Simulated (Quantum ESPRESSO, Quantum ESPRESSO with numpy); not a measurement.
# CdF2 (invented, CdI2 type): electron mobility, acoustic against temperature, fitted and tested on a withheld row

System: CdF2 (invented, CdI2 type), 1 Cd and 2 F in the cell, space group P-3m1. Cell as run: a = 3.547, b = 3.547, c = 4.636 Å, angles 90.0, 90.0, 120.0°, 3 atoms. From the study “What limits the mobility in CdF2 (invented, CdI2 type)”.

Method: DFT PBE, scalar-relativistic, plane waves, GBRV ultrasoft pseudopotentials (Quantum ESPRESSO 7.5). Settings shared by all rows: cutoff 45 Ry, fixed occupations. The relaxation-time mobilities include in-scattering, computed again from the inputs after a first pass without it. The continuum model cannot tell whether a carrier traps itself on a few atoms, as holes do in many halides and oxides. Two models stand side by side: the polaron model dresses the carrier and counts polar modes alone, while the relaxation-time model keeps the bare mass and adds acoustic and impurity scattering, so their mobilities need not agree. Hellwarth's formula also reads low where kT is well under the phonon energy, by about 3kT/2ħω. These are closed-form models on parabolic, isotropic bands, good for trends.

Models at n = N_ionised = 1e16 cm^-3; no intervalley or optical deformation scattering.

Computed values, one withheld:

```
temperature (K)  electron mobility, acoustic (cm²/Vs)
            100                                 33500
            150                                 18200
            200                                 11900
            300                                     ?
            400                                  4190
            500                                  3000
            700                                  1810
```

Q: What electron mobility, acoustic should the row at temperature = 300 K hold? Fit a suitable law to the other rows.

**Law.** Phonon-limited mobilities often follow a power of the temperature over a limited range, a straight line of ln μ against ln T. Only rows from 200 K up are used. In symbols, ln μ = c0 + c1 ln T, with electron mobility, acoustic in cm²/Vs.

**Fit.** Least squares on 4 rows: the means are 6.01388 for ln T and 8.30808 for ln μ; the sums about the means are Sxx = 0.841449 and Sxy = -1.26493. So c1 = Sxy/Sxx = -1.5033 and c0 = 8.30808 − c1 × 6.01388 = 17.349.

| temperature (K) | ln T | ln μ | computed | fit | computed − fit |
| --- | --- | --- | --- | --- | --- |
| 200 | 5.2983 | 9.3843 | 11900 | 11897.3 | 2.7 |
| 400 | 5.9915 | 8.3405 | 4190 | 4196.4 | -6.4 |
| 500 | 6.2146 | 8.0064 | 3000 | 3000.7 | -0.7 |
| 700 | 6.5511 | 7.5011 | 1810 | 1809.4 | 0.6 |

The exponent is c1 = -1.5, so μ goes as T^-1.5 over this range. This recovers the T^(−3/2) law that the deformation-potential formula has built in.

**Prediction.** At temperature = 300 K, ln T = 5.7038, the fit gives ln μ = 8.7745, so the law predicts 6467.1 cm²/Vs. The computed value is 6450 cm²/Vs, 17.1 below the prediction (0.3 % of it). The row lies between fitted rows, so this is an interpolation.

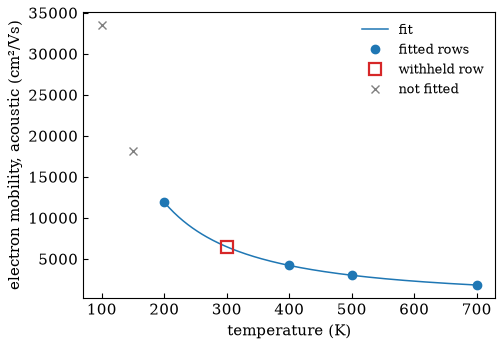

The rows, the fitted law and the withheld row.

Measured cost of this study's runs, whether or not they are used above (PBE, CdF2, 3 atoms, cutoff 45 Ry), on shared hosts:

| program | run | k-mesh | dense mesh | hardware | runs | wall time |
| --- | --- | --- | --- | --- | --- | --- |
| Quantum ESPRESSO's pw.x | SCF | 6×6×4 | – | 4 MPI ranks of Arm Neoverse V1 | 1 | 3.7 s |
| Quantum ESPRESSO's pw.x | cell relaxation | 9×9×4 | – | 4 MPI ranks of Arm Neoverse V1 | 1 | 95 s |
| Quantum ESPRESSO's pw.x | SCF | 9×9×4 | – | 4 MPI ranks of Arm Neoverse V1 | 1 | 7.9 s |
| Quantum ESPRESSO's pw.x | states at fixed density | 18×18×10 | 18×18×10 | 4 MPI ranks of Arm Neoverse V1 | 1 | 45 s |
| Quantum ESPRESSO's pw.x | bands at fixed density | – | – | 4 MPI ranks of Arm Neoverse V1 | 8 | 1.3 to 20 s each |
| Quantum ESPRESSO's pw.x | relaxation of atoms | 6×6×4 | – | 4 MPI ranks of Arm Neoverse V1 | 6 | 18 to 32 s each |
| Quantum ESPRESSO's ph.x | phonons by linear response | 9×9×4 | – | 4 MPI ranks of Arm Neoverse V1 | 1 | 2.9 min |
| Quantum ESPRESSO's dynmat.x | zone-centre modes, IR and Raman | 9×9×4 | – | 1 thread of Arm Neoverse V1 | 3 | 0.45 to 0.46 s each |

Each time is that of one step. Some steps read the files of earlier runs, which need not all be listed here.

[Launcher and loader lines and one remark on files are left out of these logs.]

[Logs are printed without paths, hosts, clocks, repeated set-up lines and the standing remarks that a program may print on its own settings, such as how far it seeks lower states.]

[Hosts, paths, dates, database ids (printed as entryN), source tags and the programs' standing remarks are cut or masked in the printed files.]
